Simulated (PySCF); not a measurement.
C$_{5}$H$_{7}$NO$_{2}$Si

```xyz
16

N    -1.9669    0.0112    2.2335
C    -1.6613   -0.0871    1.1361
C    -1.2724   -0.1978   -0.2437
C    -0.4039   -1.4599   -0.4644
O     0.8148   -1.3909    0.2055
Si    1.8076   -0.1056    0.2429
C     0.6170    1.4111    0.2268
C    -0.4467    1.0123   -0.7160
O    -0.6106    1.4641   -1.8215
H    -2.1702   -0.2839   -0.8659
H    -0.2353   -1.5757   -1.5419
H    -0.9338   -2.3427   -0.0902
H     2.4922   -0.2845    1.5072
H     2.6506   -0.0331   -0.9496
H     1.0958    2.3305   -0.0999
H     0.2154    1.5410    1.2298
```

Geometry: GFN2-xTB.

All numbers below come from PBE0/pcSseg-1, SCF density, gas phase, non-relativistic in PySCF.

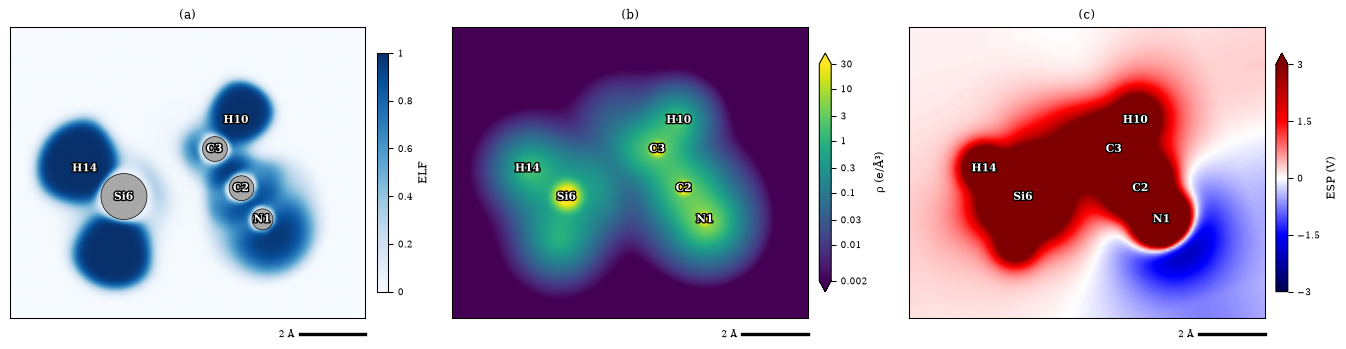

Figure 1. (a) ELF; (b) electron density; (c) molecular electrostatic potential on the plane of atoms C2, C3 and H10. Grey discs cover the atomic cores in the ELF map.

**What do the fields say about this system?**

The plane passes through N, C, Si and H nuclei. C–N (1.14 Å): ρ is about 3.6 e/Å³ halfway; the ELF peaks at about 0.85 between the atoms (a short, multiple covalent bond). C–C (1.44 Å): ρ at the midpoint is about 1.8 e/Å³; the ELF peaks at about 0.95 between the atoms (localised, covalent bonding). C–H (1.10 Å): ρ at the midpoint is about 2 e/Å³; the ELF climbs to about 1 towards the hydrogen, as it does in any bond to H (a covalent bond by its length). The ELF also peaks beside N1, away from the bonds: lone-pair regions. In this plane, outside the dense part of the molecule, the potential is most negative (−2.0 V) near N1.

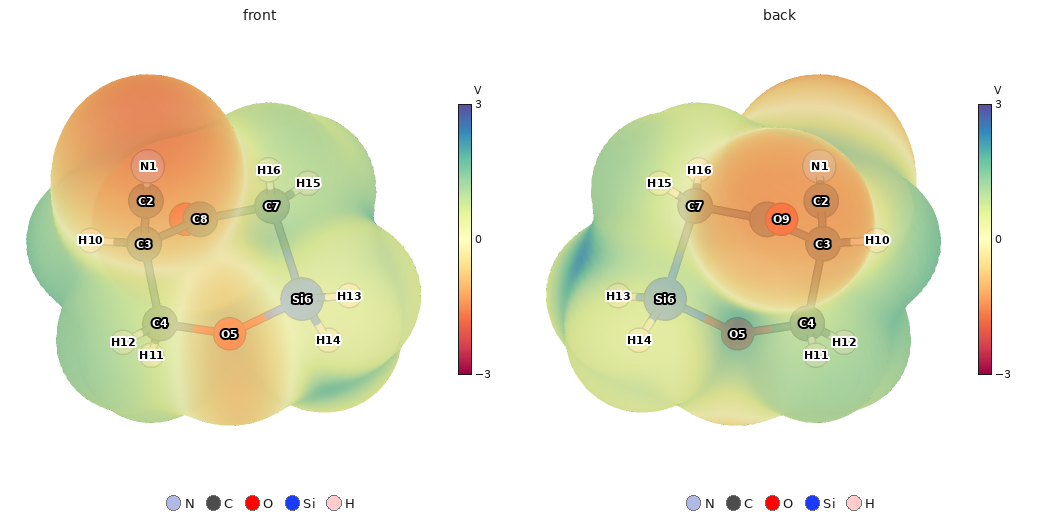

Figure 2. The molecular electrostatic potential painted on the density surface at 0.002 e/bohr³, seen from the front and from behind; the colour scale runs from red (negative) to blue (positive).

**Describe the electrostatic potential map.**

The most negative region (about −1.7 V) lies over N1, the most positive (about +2.1 V) over Si6. N1 is a likely acceptor of a hydrogen bond.

**What dipole moment does the calculation give?**

Its dipole moment is 2.35 D.

Time and hardware: the PBE0/pcSseg-1 NMR shielding run behind this (16 atoms in its input) took 2 min (wall time) on one thread of Intel Xeon at 2.5 GHz, with a peak memory of 0.86 GiB. The host was shared, so the time is rough.
